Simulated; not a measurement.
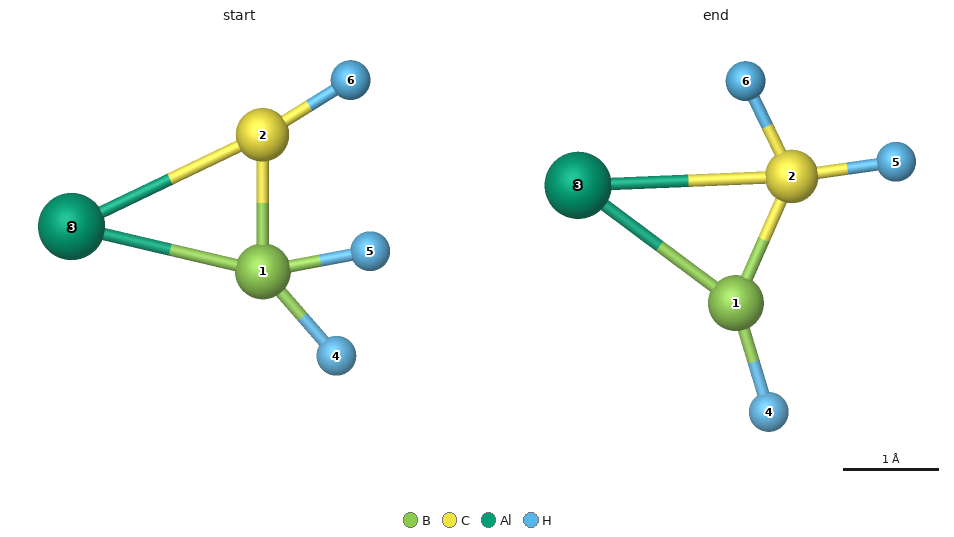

The structure of CH3AlB (multiplicity 2) before (left) and after (right) a relaxation, at one scale.

A ball-and-stick model, seen at a tilt.

Method: UKS PBE-D4/def2-SVP.

Input
```yaml
crystal:
  periodic: [false, false, false]
  atoms:
    - {symbol: B, position_ang: [-0.619837, -0.543043, -0.338940]}
    - {symbol: C, position_ang: [0.152331, 0.546763, 0.214869]}
    - {symbol: Al, position_ang: [1.268003, -1.359298, -0.092652]}
    - {symbol: H, position_ang: [-1.722779, -0.765937, -0.705615]}
    - {symbol: H, position_ang: [-1.412563, 0.289921, -0.322952]}
    - {symbol: H, position_ang: [-0.292358, 1.525831, 0.406471]}
basis:
  gaussian: {orbitals: def2-SVP}
magnetization: {spin_polarized: true, initial_magnetization: 1}
hamiltonian: {xc: pbe, dispersion: d4}
relax: {f_tol: 0.03, max_steps: 250}
```

Run as
```bash
dft run in.yaml --threads 2 --pin off --events-out ev --progress --plain --max-ram 4352MiB
```

### Summarise the run.

The atom that moves furthest after the best rigid fit is H5 (1.08 Å). By element the largest moves are H 1.08 Å, C 0.71 Å, Al 0.53 Å, B 0.34 Å. Some distances before and after: B1–H5 1.150 → 2.252 Å, C2–H5 1.675 → 1.110 Å, C2–H6 1.092 → 1.122 Å, B1–H4 1.183 → 1.205 Å. New bonds form: C2–H5 (1.67 → 1.11 Å). Bonds break: B1–H5 (1.15 → 2.25 Å). Bond angles that change, for instance: Al3–C2–H6 173.8° → 66.6°, B1–C2–H6 121.7° → 130.6°. Over 15 geometry steps the energy falls by 66.6 kcal/mol. Largest force component: 2.5 eV/Å at the start, 0.0053 eV/Å at the end. The run took 19 s on 2 threads of Arm Neoverse V2 (shared host).
